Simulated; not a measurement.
## Molecular dynamics of C3H4OS (part 1 of 3)

C3H4OS, computed with RKS PBE0/def2-SVP.

It belongs to a series of runs on one base structure; here: dynamics from the highest image of the converged band. Figures and captions count atoms from 1; the log counts them from 0 in places.

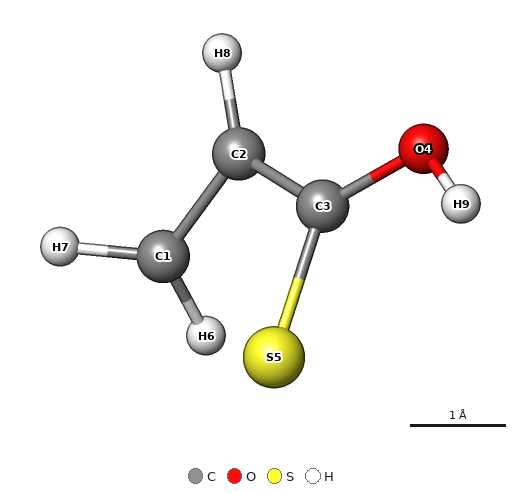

Figure 1. The starting structure (ball-and-stick view, seen at a tilt; atoms are numbered from 1 in the order of the input). Bond lengths as drawn: C–C 1.38 to 1.42 Å, C–H 1.09 to 1.10 Å, C–O 1.33 Å, C–S 1.72 Å and H–O 0.97 Å.

The input
```yaml
crystal:
  periodic: [false, false, false]
  atoms:
    - { symbol: C, position_ang: [1.136201, 0.03751, -0.853275] }
    - { symbol: C, position_ang: [0.262693, -0.779997, -0.091185] }
    - { symbol: C, position_ang: [-0.650999, 0.084334, 0.480203] }
    - { symbol: O, position_ang: [-1.772425, -0.264033, 1.096254] }
    - { symbol: S, position_ang: [-0.093003, 1.705376, 0.317313] }
    - { symbol: H, position_ang: [0.762665, 0.617107, -1.702275] }
    - { symbol: H, position_ang: [2.223175, -0.135864, -0.869778] }
    - { symbol: H, position_ang: [0.401135, -1.838813, 0.135546] }
    - { symbol: H, position_ang: [-2.180943, 0.52818, 1.469898] }
basis:
  gaussian: { orbitals: def2-SVP }
hamiltonian:
  xc: pbe0
md:
  timestep: 0.5
  n_steps: 200
  ensemble: nve
  temperature: 100.0
  initial_velocities: maxwell_boltzmann
  seed: 7488
```

Launched with:
```bash
dft run input.yaml --threads 2 --pin off --max-ram 3072MiB --backend cpu --events-out ev --progress --plain --runs-dir out
```

What the program printed
```
Engine: dft, x86_64-unknown-linux-gnu
Functional definition: PBE0
  parameter a = 0.25
  parameter kappa = 0.804
  parameter beta = 0.06672455060314922
  exchange = (1 - a)*pbe_x(kappa = kappa, mu = beta*pi^2/3) + a*exact_x
  correlation = pbe_c(beta = beta)
1035 factors; integrals over basis functions are off by at most 4.5e-4 eV
mean field evaluation 1: about -16031.4279 eV, gradient 5.6e1 eV
mean field evaluation 2: about -16019.5744 eV, gradient 8.4e1 eV
mean field evaluation 4: about -16038.9759 eV, gradient 6.7e0 eV
mean field evaluation 8: about -16039.1488 eV, gradient 4.2e-1 eV
mean field evaluation 16: about -16039.1497 eV, gradient 2.9e-4 eV
mean field -16039.14967302 eV, -589.4278787573 hartree, gradient 6.0e-5 eV, S^2 0.000000; 0 other end points of the search recorded, 0 dependent functions left out
the calculation of the forces begins
reference -16039.14969412 eV, -589.4278795326 hartree; 23, 23 occupied and 71, 71 virtual orbitals, 1035 factors
md step     0: t =     0.00 fs  T =   100.0 K  F+E_penalty+E_count = -16039.14967302 eV  E_kin = 0.090482 eV  conserved = -16039.05919102 eV  (31 SCF iters)
these checks for a lower state are left out or cut short: starts, cluster_reference, orbital_swaps, neighbouring_geometries, increment
1035 factors; integrals over basis functions are off by at most 4.3e-4 eV
mean field -16039.14533010 eV, -589.4277191581 hartree, gradient 1.5e-5 eV, S^2 0.000000; 0 other end points of the search recorded, 0 dependent functions left out
the calculation of the forces begins
reference -16039.14535120 eV, -589.4277199333 hartree; 23, 23 occupied and 71, 71 virtual orbitals, 1035 factors
md step     1: t =     0.50 fs  T =    95.3 K  F+E_penalty+E_count = -16039.14533010 eV  E_kin = 0.086215 eV  conserved = -16039.05911468 eV  (37 SCF iters)
[... from here on the SCF iterations and repeated set-up lines of each step are left out, up to the last step ...]
md step     2: t =     1.00 fs  T =    82.7 K  F+E_penalty+E_count = -16039.13372447 eV  E_kin = 0.074872 eV  conserved = -16039.05885225 eV  (36 SCF iters)
md step     3: t =     1.50 fs  T =    66.9 K  F+E_penalty+E_count = -16039.11902490 eV  E_kin = 0.060518 eV  conserved = -16039.05850701 eV  (29 SCF iters)
md step     4: t =     2.00 fs  T =    53.5 K  F+E_penalty+E_count = -16039.10662107 eV  E_kin = 0.048384 eV  conserved = -16039.05823687 eV  (29 SCF iters)
md step     5: t =     2.50 fs  T =    47.0 K  F+E_penalty+E_count = -16039.10070400 eV  E_kin = 0.042535 eV  conserved = -16039.05816891 eV  (29 SCF iters)
md step     6: t =     3.00 fs  T =    48.7 K  F+E_penalty+E_count = -16039.10234216 eV  E_kin = 0.044020 eV  conserved = -16039.05832261 eV  (28 SCF iters)
md step     7: t =     3.50 fs  T =    55.9 K  F+E_penalty+E_count = -16039.10918051 eV  E_kin = 0.050577 eV  conserved = -16039.05860335 eV  (29 SCF iters)
md step     8: t =     4.00 fs  T =    64.1 K  F+E_penalty+E_count = -16039.11686209 eV  E_kin = 0.057994 eV  conserved = -16039.05886807 eV  (29 SCF iters)
md step     9: t =     4.50 fs  T =    68.7 K  F+E_penalty+E_count = -16039.12121065 eV  E_kin = 0.062204 eV  conserved = -16039.05900634 eV  (36 SCF iters)
md step    10: t =     5.00 fs  T =    67.4 K  F+E_penalty+E_count = -16039.11995452 eV  E_kin = 0.060971 eV  conserved = -16039.05898365 eV  (37 SCF iters)
md step    11: t =     5.50 fs  T =    60.2 K  F+E_penalty+E_count = -16039.11331527 eV  E_kin = 0.054481 eV  conserved = -16039.05883420 eV  (28 SCF iters)
md step    12: t =     6.00 fs  T =    49.6 K  F+E_penalty+E_count = -16039.10352250 eV  E_kin = 0.044894 eV  conserved = -16039.05862880 eV  (29 SCF iters)
md step    13: t =     6.50 fs  T =    39.0 K  F+E_penalty+E_count = -16039.09372690 eV  E_kin = 0.035284 eV  conserved = -16039.05844252 eV  (29 SCF iters)
md step    14: t =     7.00 fs  T =    31.5 K  F+E_penalty+E_count = -16039.08681959 eV  E_kin = 0.028487 eV  conserved = -16039.05833226 eV  (29 SCF iters)
md step    15: t =     7.50 fs  T =    29.0 K  F+E_penalty+E_count = -16039.08452456 eV  E_kin = 0.026200 eV  conserved = -16039.05832447 eV  (30 SCF iters)
md step    16: t =     8.00 fs  T =    31.6 K  F+E_penalty+E_count = -16039.08697665 eV  E_kin = 0.028567 eV  conserved = -16039.05841008 eV  (30 SCF iters)
md step    17: t =     8.50 fs  T =    37.9 K  F+E_penalty+E_count = -16039.09286489 eV  E_kin = 0.034316 eV  conserved = -16039.05854858 eV  (30 SCF iters)
md step    18: t =     9.00 fs  T =    45.7 K  F+E_penalty+E_count = -16039.10006155 eV  E_kin = 0.041375 eV  conserved = -16039.05868606 eV  (29 SCF iters)
md step    19: t =     9.50 fs  T =    52.7 K  F+E_penalty+E_count = -16039.10645410 eV  E_kin = 0.047673 eV  conserved = -16039.05878159 eV  (30 SCF iters)
md step    20: t =    10.00 fs  T =    57.2 K  F+E_penalty+E_count = -16039.11057434 eV  E_kin = 0.051748 eV  conserved = -16039.05882665 eV  (33 SCF iters)
md step    21: t =    10.50 fs  T =    58.5 K  F+E_penalty+E_count = -16039.11174091 eV  E_kin = 0.052902 eV  conserved = -16039.05883899 eV  (30 SCF iters)
md step    22: t =    11.00 fs  T =    56.3 K  F+E_penalty+E_count = -16039.10981705 eV  E_kin = 0.050985 eV  conserved = -16039.05883158 eV  (30 SCF iters)
md step    23: t =    11.50 fs  T =    51.1 K  F+E_penalty+E_count = -16039.10502226 eV  E_kin = 0.046231 eV  conserved = -16039.05879160 eV  (29 SCF iters)
md step    24: t =    12.00 fs  T =    43.5 K  F+E_penalty+E_count = -16039.09809443 eV  E_kin = 0.039397 eV  conserved = -16039.05869770 eV  (29 SCF iters)
md step    25: t =    12.50 fs  T =    35.4 K  F+E_penalty+E_count = -16039.09055996 eV  E_kin = 0.032001 eV  conserved = -16039.05855928 eV  (30 SCF iters)
md step    26: t =    13.00 fs  T =    28.9 K  F+E_penalty+E_count = -16039.08456239 eV  E_kin = 0.026132 eV  conserved = -16039.05843013 eV  (30 SCF iters)
md step    27: t =    13.50 fs  T =    26.2 K  F+E_penalty+E_count = -16039.08206186 eV  E_kin = 0.023686 eV  conserved = -16039.05837540 eV  (30 SCF iters)
md step    28: t =    14.00 fs  T =    28.1 K  F+E_penalty+E_count = -16039.08387400 eV  E_kin = 0.025450 eV  conserved = -16039.05842394 eV  (30 SCF iters)
md step    29: t =    14.50 fs  T =    33.9 K  F+E_penalty+E_count = -16039.08923189 eV  E_kin = 0.030681 eV  conserved = -16039.05855104 eV  (30 SCF iters)
md step    30: t =    15.00 fs  T =    41.4 K  F+E_penalty+E_count = -16039.09613798 eV  E_kin = 0.037438 eV  conserved = -16039.05870035 eV  (30 SCF iters)
md step    31: t =    15.50 fs  T =    48.0 K  F+E_penalty+E_count = -16039.10220873 eV  E_kin = 0.043391 eV  conserved = -16039.05881817 eV  (30 SCF iters)
md step    32: t =    16.00 fs  T =    51.5 K  F+E_penalty+E_count = -16039.10551561 eV  E_kin = 0.046643 eV  conserved = -16039.05887253 eV  (30 SCF iters)
md step    33: t =    16.50 fs  T =    51.1 K  F+E_penalty+E_count = -16039.10512407 eV  E_kin = 0.046272 eV  conserved = -16039.05885173 eV  (29 SCF iters)
md step    34: t =    17.00 fs  T =    47.0 K  F+E_penalty+E_count = -16039.10131606 eV  E_kin = 0.042559 eV  conserved = -16039.05875714 eV  (30 SCF iters)
md step    35: t =    17.50 fs  T =    40.9 K  F+E_penalty+E_count = -16039.09558325 eV  E_kin = 0.036981 eV  conserved = -16039.05860228 eV  (30 SCF iters)
md step    36: t =    18.00 fs  T =    35.3 K  F+E_penalty+E_count = -16039.09039012 eV  E_kin = 0.031968 eV  conserved = -16039.05842213 eV  (30 SCF iters)
md step    37: t =    18.50 fs  T =    33.5 K  F+E_penalty+E_count = -16039.08858327 eV  E_kin = 0.030305 eV  conserved = -16039.05827876 eV  (30 SCF iters)
md step    38: t =    19.00 fs  T =    37.7 K  F+E_penalty+E_count = -16039.09239312 eV  E_kin = 0.034147 eV  conserved = -16039.05824614 eV  (29 SCF iters)
md step    39: t =    19.50 fs  T =    48.6 K  F+E_penalty+E_count = -16039.10229790 eV  E_kin = 0.043930 eV  conserved = -16039.05836796 eV  (29 SCF iters)
md step    40: t =    20.00 fs  T =    63.8 K  F+E_penalty+E_count = -16039.11638010 eV  E_kin = 0.057762 eV  conserved = -16039.05861847 eV  (29 SCF iters)
md step    41: t =    20.50 fs  T =    79.4 K  F+E_penalty+E_count = -16039.13075035 eV  E_kin = 0.071848 eV  conserved = -16039.05890202 eV  (30 SCF iters)
md step    42: t =    21.00 fs  T =    90.6 K  F+E_penalty+E_count = -16039.14103130 eV  E_kin = 0.081933 eV  conserved = -16039.05909812 eV  (32 SCF iters)
md step    43: t =    21.50 fs  T =    94.1 K  F+E_penalty+E_count = -16039.14421939 eV  E_kin = 0.085099 eV  conserved = -16039.05912018 eV  (36 SCF iters)
md step    44: t =    22.00 fs  T =    89.6 K  F+E_penalty+E_count = -16039.14002801 eV  E_kin = 0.081075 eV  conserved = -16039.05895272 eV  (36 SCF iters)
md step    45: t =    22.50 fs  T =    80.1 K  F+E_penalty+E_count = -16039.13112350 eV  E_kin = 0.072467 eV  conserved = -16039.05865674 eV  (28 SCF iters)
md step    46: t =    23.00 fs  T =    70.5 K  F+E_penalty+E_count = -16039.12216074 eV  E_kin = 0.063813 eV  conserved = -16039.05834788 eV  (29 SCF iters)
md step    47: t =    23.50 fs  T =    66.1 K  F+E_penalty+E_count = -16039.11797033 eV  E_kin = 0.059818 eV  conserved = -16039.05815255 eV  (29 SCF iters)
md step    48: t =    24.00 fs  T =    70.1 K  F+E_penalty+E_count = -16039.12159632 eV  E_kin = 0.063443 eV  conserved = -16039.05815300 eV  (29 SCF iters)
md step    49: t =    24.50 fs  T =    82.5 K  F+E_penalty+E_count = -16039.13303299 eV  E_kin = 0.074686 eV  conserved = -16039.05834649 eV  (30 SCF iters)
md step    50: t =    25.00 fs  T =   100.2 K  F+E_penalty+E_count = -16039.14927249 eV  E_kin = 0.090628 eV  conserved = -16039.05864479 eV  (30 SCF iters)
md step    51: t =    25.50 fs  T =   118.0 K  F+E_penalty+E_count = -16039.16566542 eV  E_kin = 0.106749 eV  conserved = -16039.05891617 eV  (35 SCF iters)
md step    52: t =    26.00 fs  T =   131.4 K  F+E_penalty+E_count = -16039.17795936 eV  E_kin = 0.118914 eV  conserved = -16039.05904506 eV  (35 SCF iters)
md step    53: t =    26.50 fs  T =   138.3 K  F+E_penalty+E_count = -16039.18409575 eV  E_kin = 0.125114 eV  conserved = -16039.05898172 eV  (35 SCF iters)
md step    54: t =    27.00 fs  T =   139.5 K  F+E_penalty+E_count = -16039.18498821 eV  E_kin = 0.126225 eV  conserved = -16039.05876357 eV  (34 SCF iters)
md step    55: t =    27.50 fs  T =   138.7 K  F+E_penalty+E_count = -16039.18395288 eV  E_kin = 0.125456 eV  conserved = -16039.05849721 eV  (30 SCF iters)
md step    56: t =    28.00 fs  T =   140.1 K  F+E_penalty+E_count = -16039.18507557 eV  E_kin = 0.126772 eV  conserved = -16039.05830352 eV  (30 SCF iters)
md step    57: t =    28.50 fs  T =   147.1 K  F+E_penalty+E_count = -16039.19136205 eV  E_kin = 0.133109 eV  conserved = -16039.05825257 eV  (30 SCF iters)
md step    58: t =    29.00 fs  T =   160.6 K  F+E_penalty+E_count = -16039.20364695 eV  E_kin = 0.145313 eV  conserved = -16039.05833430 eV  (29 SCF iters)
md step    59: t =    29.50 fs  T =   179.3 K  F+E_penalty+E_count = -16039.22071202 eV  E_kin = 0.162229 eV  conserved = -16039.05848292 eV  (29 SCF iters)
md step    60: t =    30.00 fs  T =   200.7 K  F+E_penalty+E_count = -16039.24026771 eV  E_kin = 0.181640 eV  conserved = -16039.05862792 eV  (34 SCF iters)
md step    61: t =    30.50 fs  T =   222.5 K  F+E_penalty+E_count = -16039.26004528 eV  E_kin = 0.201317 eV  conserved = -16039.05872877 eV  (34 SCF iters)
md step    62: t =    31.00 fs  T =   242.8 K  F+E_penalty+E_count = -16039.27846245 eV  E_kin = 0.219686 eV  conserved = -16039.05877654 eV  (34 SCF iters)
md step    63: t =    31.50 fs  T =   260.9 K  F+E_penalty+E_count = -16039.29480462 eV  E_kin = 0.236028 eV  conserved = -16039.05877670 eV  (32 SCF iters)
md step    64: t =    32.00 fs  T =   276.8 K  F+E_penalty+E_count = -16039.30915697 eV  E_kin = 0.250423 eV  conserved = -16039.05873414 eV  (33 SCF iters)
md step    65: t =    32.50 fs  T =   291.4 K  F+E_penalty+E_count = -16039.32230655 eV  E_kin = 0.263653 eV  conserved = -16039.05865312 eV  (34 SCF iters)
md step    66: t =    33.00 fs  T =   306.2 K  F+E_penalty+E_count = -16039.33563831 eV  E_kin = 0.277092 eV  conserved = -16039.05854607 eV  (33 SCF iters)
md step    67: t =    33.50 fs  T =   323.2 K  F+E_penalty+E_count = -16039.35090663 eV  E_kin = 0.292465 eV  conserved = -16039.05844140 eV  (34 SCF iters)
md step    68: t =    34.00 fs  T =   344.2 K  F+E_penalty+E_count = -16039.36979325 eV  E_kin = 0.311419 eV  conserved = -16039.05837437 eV  (34 SCF iters)
md step    69: t =    34.50 fs  T =   370.3 K  F+E_penalty+E_count = -16039.39338101 eV  E_kin = 0.335013 eV  conserved = -16039.05836751 eV  (35 SCF iters)
md step    70: t =    35.00 fs  T =   401.6 K  F+E_penalty+E_count = -16039.42183484 eV  E_kin = 0.363420 eV  conserved = -16039.05841519 eV  (34 SCF iters)
md step    71: t =    35.50 fs  T =   437.6 K  F+E_penalty+E_count = -16039.45448281 eV  E_kin = 0.395989 eV  conserved = -16039.05849421 eV  (34 SCF iters)
md step    72: t =    36.00 fs  T =   477.0 K  F+E_penalty+E_count = -16039.49014311 eV  E_kin = 0.431555 eV  conserved = -16039.05858799 eV  (34 SCF iters)
md step    73: t =    36.50 fs  T =   518.0 K  F+E_penalty+E_count = -16039.52736891 eV  E_kin = 0.468676 eV  conserved = -16039.05869292 eV  (34 SCF iters)
md step    74: t =    37.00 fs  T =   558.9 K  F+E_penalty+E_count = -16039.56453391 eV  E_kin = 0.505735 eV  conserved = -16039.05879858 eV  (34 SCF iters)
md step    75: t =    37.50 fs  T =   598.1 K  F+E_penalty+E_count = -16039.60002990 eV  E_kin = 0.541157 eV  conserved = -16039.05887295 eV  (33 SCF iters)
md step    76: t =    38.00 fs  T =   634.3 K  F+E_penalty+E_count = -16039.63276894 eV  E_kin = 0.573890 eV  conserved = -16039.05887879 eV  (33 SCF iters)
md step    77: t =    38.50 fs  T =   667.5 K  F+E_penalty+E_count = -16039.66274547 eV  E_kin = 0.603940 eV  conserved = -16039.05880583 eV  (33 SCF iters)
md step    78: t =    39.00 fs  T =   699.0 K  F+E_penalty+E_count = -16039.69119021 eV  E_kin = 0.632506 eV  conserved = -16039.05868444 eV  (33 SCF iters)
md step    79: t =    39.50 fs  T =   731.1 K  F+E_penalty+E_count = -16039.72010568 eV  E_kin = 0.661535 eV  conserved = -16039.05857063 eV  (33 SCF iters)
md step    80: t =    40.00 fs  T =   765.8 K  F+E_penalty+E_count = -16039.75139509 eV  E_kin = 0.692876 eV  conserved = -16039.05851910 eV  (33 SCF iters)
md step    81: t =    40.50 fs  T =   803.9 K  F+E_penalty+E_count = -16039.78599065 eV  E_kin = 0.727427 eV  conserved = -16039.05856394 eV  (33 SCF iters)
md step    82: t =    41.00 fs  T =   845.0 K  F+E_penalty+E_count = -16039.82330244 eV  E_kin = 0.764593 eV  conserved = -16039.05870897 eV  (33 SCF iters)
md step    83: t =    41.50 fs  T =   886.6 K  F+E_penalty+E_count = -16039.86114452 eV  E_kin = 0.802216 eV  conserved = -16039.05892871 eV  (30 SCF iters)
md step    84: t =    42.00 fs  T =   925.0 K  F+E_penalty+E_count = -16039.89616085 eV  E_kin = 0.836993 eV  conserved = -16039.05916748 eV  (33 SCF iters)
md step    85: t =    42.50 fs  T =   956.4 K  F+E_penalty+E_count = -16039.92471819 eV  E_kin = 0.865368 eV  conserved = -16039.05935010 eV  (33 SCF iters)
md step    86: t =    43.00 fs  T =   977.8 K  F+E_penalty+E_count = -16039.94409823 eV  E_kin = 0.884695 eV  conserved = -16039.05940340 eV  (32 SCF iters)
md step    87: t =    43.50 fs  T =   988.4 K  F+E_penalty+E_count = -16039.95362437 eV  E_kin = 0.894332 eV  conserved = -16039.05929232 eV  (31 SCF iters)
md step    88: t =    44.00 fs  T =   990.4 K  F+E_penalty+E_count = -16039.95515717 eV  E_kin = 0.896101 eV  conserved = -16039.05905614 eV  (31 SCF iters)
md step    89: t =    44.50 fs  T =   987.6 K  F+E_penalty+E_count = -16039.95244617 eV  E_kin = 0.893637 eV  conserved = -16039.05880965 eV  (31 SCF iters)
md step    90: t =    45.00 fs  T =   984.4 K  F+E_penalty+E_count = -16039.94936221 eV  E_kin = 0.890674 eV  conserved = -16039.05868862 eV  (31 SCF iters)
md step    91: t =    45.50 fs  T =   982.6 K  F+E_penalty+E_count = -16039.94785029 eV  E_kin = 0.889086 eV  conserved = -16039.05876468 eV  (31 SCF iters)
md step    92: t =    46.00 fs  T =   981.3 K  F+E_penalty+E_count = -16039.94686053 eV  E_kin = 0.887865 eV  conserved = -16039.05899580 eV  (31 SCF iters)
md step    93: t =    46.50 fs  T =   976.7 K  F+E_penalty+E_count = -16039.94297367 eV  E_kin = 0.883716 eV  conserved = -16039.05925740 eV  (30 SCF iters)
md step    94: t =    47.00 fs  T =   964.7 K  F+E_penalty+E_count = -16039.93227624 eV  E_kin = 0.872852 eV  conserved = -16039.05942388 eV  (30 SCF iters)
md step    95: t =    47.50 fs  T =   942.6 K  F+E_penalty+E_count = -16039.91228224 eV  E_kin = 0.852847 eV  conserved = -16039.05943518 eV  (30 SCF iters)
md step    96: t =    48.00 fs  T =   910.2 K  F+E_penalty+E_count = -16039.88289136 eV  E_kin = 0.823581 eV  conserved = -16039.05931016 eV  (30 SCF iters)
md step    97: t =    48.50 fs  T =   869.8 K  F+E_penalty+E_count = -16039.84614299 eV  E_kin = 0.787025 eV  conserved = -16039.05911767 eV  (31 SCF iters)
md step    98: t =    49.00 fs  T =   824.7 K  F+E_penalty+E_count = -16039.80517433 eV  E_kin = 0.746238 eV  conserved = -16039.05893613 eV  (31 SCF iters)
md step    99: t =    49.50 fs  T =   778.3 K  F+E_penalty+E_count = -16039.76300055 eV  E_kin = 0.704179 eV  conserved = -16039.05882124 eV  (31 SCF iters)
md step   100: t =    50.00 fs  T =   732.6 K  F+E_penalty+E_count = -16039.72161919 eV  E_kin = 0.662827 eV  conserved = -16039.05879238 eV  (31 SCF iters)
md step   101: t =    50.50 fs  T =   688.4 K  F+E_penalty+E_count = -16039.68169034 eV  E_kin = 0.622860 eV  conserved = -16039.05883066 eV  (31 SCF iters)
md step   102: t =    51.00 fs  T =   645.4 K  F+E_penalty+E_count = -16039.64282296 eV  E_kin = 0.583934 eV  conserved = -16039.05888917 eV  (31 SCF iters)
md step   103: t =    51.50 fs  T =   602.8 K  F+E_penalty+E_count = -16039.60430665 eV  E_kin = 0.545395 eV  conserved = -16039.05891175 eV  (28 SCF iters)
md step   104: t =    52.00 fs  T =   560.5 K  F+E_penalty+E_count = -16039.56597693 eV  E_kin = 0.507117 eV  conserved = -16039.05885996 eV  (31 SCF iters)
md step   105: t =    52.50 fs  T =   519.5 K  F+E_penalty+E_count = -16039.52879566 eV  E_kin = 0.470059 eV  conserved = -16039.05873625 eV  (31 SCF iters)
md step   106: t =    53.00 fs  T =   482.1 K  F+E_penalty+E_count = -16039.49479142 eV  E_kin = 0.436202 eV  conserved = -16039.05858928 eV  (31 SCF iters)
```

Time and hardware: the PBE0/def2-SVP dynamics run behind this (9 atoms in its input) needed 7.9 min of wall time on 2 threads of Intel Xeon Platinum 8259CL (Skylake/Cascade Lake), with a peak memory of 0.21 GiB. The host was shared with other jobs. The program was a development build.
